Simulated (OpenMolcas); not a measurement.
# A workflow on triplet BH3

Aim: a single-point energy (UHF/3-21G), then a single-point energy (CASSCF(2,2)/3-21G), then the energy (CASPT2(2,2)/3-21G), then a single-point energy (SC-NEVPT2(2,2)/3-21G), then a single-point energy (MRCI(2,2)/3-21G) of triplet BH3. 

The results are computed with OpenMolcas 26.06.

### Step 1. The molecule

BH3 has 4 atoms, charge 0, and is taken as a triplet. SMILES of the parent species: `B`. The coordinates come from a PBE0-D4/def2-TZVP relaxation. That shape belongs to the parent species and isn't relaxed for this state.

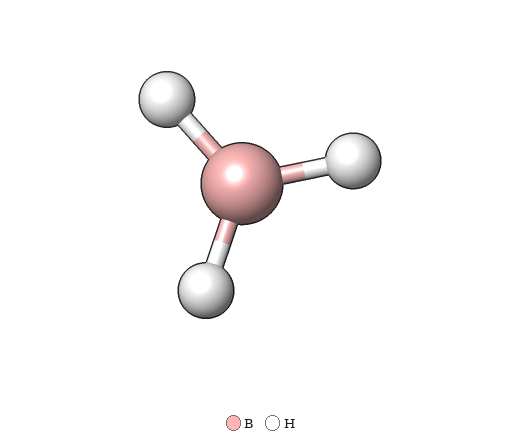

The structure, seen from a chosen angle (boron pink, hydrogen white).

### Step 2. A single-point energy at UHF/3-21G (run 1)

Contents of step1.input:

```
* BH3 Hartree-Fock

&GATEWAY
 BASLIB=$CurrDir
 COORD
 4
 bohr
 B      0.02626719    -0.02853486    -0.00963760
 H      1.85608900     0.72130846     1.07487622
 H     -0.52194236    -2.21438107     0.08125822
 H     -1.25553404     1.40765699    -1.18466931
 BASIS=3-21G
 GROUP=NoSym

&SEWARD

&SCF
 UHF
 SPIN=3
 SCRAMBLE=0.25
 PRORBITALS=1 1
```

The basis set 3-21G is read from a file made from the Basis Set Exchange's data (not shown).

Launch:

```
$ export MOLCAS_MEM=1860
$ pymolcas step1.input > step1.log
```

Standard output, cut to the lines that bear on the results:

```text
--- Start Module: gateway ---
[...]
--- Stop Module: gateway /rc=_RC_ALL_IS_WELL_ ---
--- Start Module: seward ---
[...]
      Basis functions           15
--- Stop Module: seward /rc=_RC_ALL_IS_WELL_ ---
--- Start Module: scf ---
[...]
       Convergence after  21 Iterations
[...]
::    Total SCF energy                                -26.0371810922
[...]
      Total spin, S                                     1.0025011101
[...]
      Total electronic charge=    8.000000
      Total            charge=   -0.000000
[...]
      Dipole Moment (debye):
      Origin of the operator (angstrom)=    0.0139   -0.0151   -0.0051
                   X= -3.8247E-01               Y= -1.5245E+00               Z=  6.3541E-02           Total=  1.5730E+00
      Quadrupole Moment (debye*angstrom):
[...]
--- Stop Module: scf /rc=_RC_ALL_IS_WELL_ ---
[...]
```

Run time: 1.7 s. Hardware: 1 thread of Arm Neoverse V2, shared host; peak memory 0.37 GiB.

### Step 3. A single-point energy at CASSCF(2,2)/3-21G (run 2)

Contents of step2.inp:

```
&GATEWAY
 BasLib
 $CurrDir
 Coord
 4
 bohr
 B      0.02626719    -0.02853486    -0.00963760
 H      1.85608900     0.72130846     1.07487622
 H     -0.52194236    -2.21438107     0.08125822
 H     -1.25553404     1.40765699    -1.18466931
 Basis
 3-21G
 Group
 NoSym

&SEWARD

&RASSCF
 FileOrb
 $CurrDir/step1.UnaOrb
 Spin
 3
 Nactel
 2 0 0
 Inactive
 3
 Ras2
 2
 OrbListing
 Nothing
```

The basis set 3-21G is read from a file made from the Basis Set Exchange's data (not shown).

Launch:

```
$ export MOLCAS_MEM=1860
$ pymolcas step2.inp > step2.log
```

Standard output, cut to the lines that bear on the results:

```text
--- Start Module: gateway ---
[...]
--- Stop Module: gateway /rc=_RC_ALL_IS_WELL_ ---
--- Start Module: seward ---
[...]
      Basis functions           15
--- Stop Module: seward /rc=_RC_ALL_IS_WELL_ ---
--- Start Module: rasscf ---
[...]
      Number of active orbitals                  2
[...]
      Spin quantum number                      1.0
[...]
      Active orbitals                            2
[...]
      Number of CSFs                             1
[...]
      Number of root(s) required                 1
[...]
      Convergence after 10 iterations
[...]
      printout of CI-coefficients larger than  0.05 for root  1
      energy=     -26.034459
      conf/sym  11     Coeff  Weight
             1  uu   1.00000 1.00000
      Natural orbitals and occupation numbers for root  1
      sym 1:   1.000000   1.000000
      ************************************************************************************************************************
      *                                                    Final results                                                     *
[...]
::    RASSCF root number  1 Total energy:    -26.03445949
[...]
      Total electronic charge=    8.000000
      Total            charge=   -0.000000
[...]
      Dipole Moment (debye):
      Origin of the operator (angstrom)=    0.0139   -0.0151   -0.0051
                   X= -4.0040E-01               Y= -1.5960E+00               Z=  6.6517E-02           Total=  1.6468E+00
      Quadrupole Moment (debye*angstrom):
[...]
--- Stop Module: rasscf /rc=_RC_ALL_IS_WELL_ ---
[...]
```

Run time: 1.5 s. Hardware: 1 thread of Arm Neoverse V2, shared host; peak memory 0.37 GiB.

### Step 4. The energy at CASPT2(2,2)/3-21G (run 3)

Contents of step3.inp:

```
* BH3 CASPT2

&GATEWAY
 BasLib=$CurrDir
 Coord
 4
 bohr
 B      0.02626719    -0.02853486    -0.00963760
 H      1.85608900     0.72130846     1.07487622
 H     -0.52194236    -2.21438107     0.08125822
 H     -1.25553404     1.40765699    -1.18466931
 Basis=3-21G
 Group=NoSym

&SEWARD

&RASSCF
 FileOrb=$CurrDir/step2.RasOrb
 Spin=3
 Nactel=2 0 0
 Inactive=3
 Ras2=2
 OrbListing=Nothing

&CASPT2
 Imaginary=0.1
 Frozen=1
```

The basis set 3-21G is read from a file made from the Basis Set Exchange's data (not shown).

Launch:

```
$ export MOLCAS_MEM=1860
$ pymolcas step3.inp > step3.log
```

Standard output, cut to the lines that bear on the results:

```text
--- Start Module: gateway ---
[...]
--- Stop Module: gateway /rc=_RC_ALL_IS_WELL_ ---
[...]
      Basis functions           15
[...]
--- Start Module: rasscf ---
[...]
      Number of active orbitals                  2
[...]
      Spin quantum number                      1.0
[...]
      Active orbitals                            2
[...]
      Number of CSFs                             1
[...]
      Number of root(s) required                 1
[...]
      Convergence after  4 iterations
[...]
      printout of CI-coefficients larger than  0.05 for root  1
      energy=     -26.034459
      conf/sym  11     Coeff  Weight
             1  uu   1.00000 1.00000
      Natural orbitals and occupation numbers for root  1
      sym 1:   1.000000   1.000000
      ************************************************************************************************************************
      *                                                    Final results                                                     *
[...]
::    RASSCF root number  1 Total energy:    -26.03445949
[...]
      Total electronic charge=    8.000000
      Total            charge=   -0.000000
[...]
      Dipole Moment (debye):
      Origin of the operator (angstrom)=    0.0139   -0.0151   -0.0051
                   X= -4.0042E-01               Y= -1.5961E+00               Z=  6.6517E-02           Total=  1.6469E+00
      Quadrupole Moment (debye*angstrom):
[...]
--- Stop Module: rasscf /rc=_RC_ALL_IS_WELL_ ---
--- Start Module: caspt2 ---
[...]
 ###    WARNING: User changed nr of frozen orbitals.                         ###
 ###############################################################################
[...]
      E2 (Variational):          -0.0522019606
      Total energy:             -26.0866614489
[...]
      Reference weight:           0.97624
[...]
::    CASPT2 Root  1     Total energy:    -26.08666145
[...]
--- Stop Module: caspt2 /rc=_RC_ALL_IS_WELL_ ---
[...]
```

Wall time 1.6 s (1 thread of Arm Neoverse V2, shared host); peak memory 0.37 GiB.

[end of part 1 of 2]
